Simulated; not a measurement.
This input was run:

```
crystal:
  lattice:
    - [3.9999912, 0.0, 0.0]
    - [-1.9999956, 3.4640939941, 0.0]
    - [0.0, 0.0, 32.0]
  atoms:
    - { symbol: Sr, position: [0.0, 0.0, 0.5] }
    - { symbol: Cl, position: [0.3333333333, 0.6666666667, 0.5530099497] }
    - { symbol: Cl, position: [0.6666666667, 0.3333333333, 0.4469900503] }
  periodic: [true, true, false]
basis:
  ecutwfc: 420
kpoints:
  mp_grid: { grid: [9, 9, 1] }
hamiltonian:
  xc: pbe
  dispersion: d3bj
scf:
  occupations: { method: gaussian, width: 0.02 }
output:
  forces: true
  stress: true
  eigenvalues: true
relax:
  adjacent_minimum: "off"
  f_tol: 0.005
  max_steps: 80
  cell: { stress_2d_tol: 0.02 }
```

What does the potential across the slab give for the band edges against vacuum?

From the vacuum level at the right face the ionisation potential is 8.01 eV and the electron affinity 2.15 eV; the left face gives the same. The slab's gap, their difference before rounding, is 5.86 eV. The two vacuum levels agree, so the slab has no net dipole along its normal. The outermost atoms are 2.8 Å apart, which leaves 29.2 Å of vacuum in a cell 32.0 Å high.

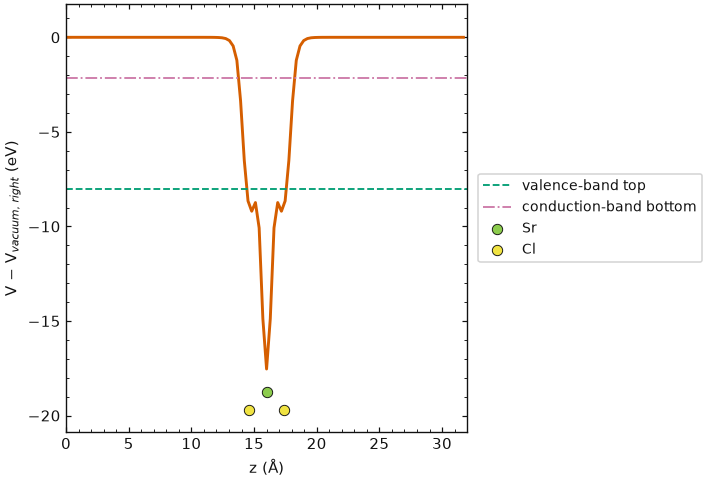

Plane-averaged electrostatic potential energy of an electron across the slab; circles at the bottom mark the heights of the atoms (positions after relaxation).

The picture comes from a calculation with the program.

The PBE+D3(BJ) cell relaxation behind this (3 atoms in its input) needed 63 s of wall time on one thread (processor not recorded). The program was a development build.
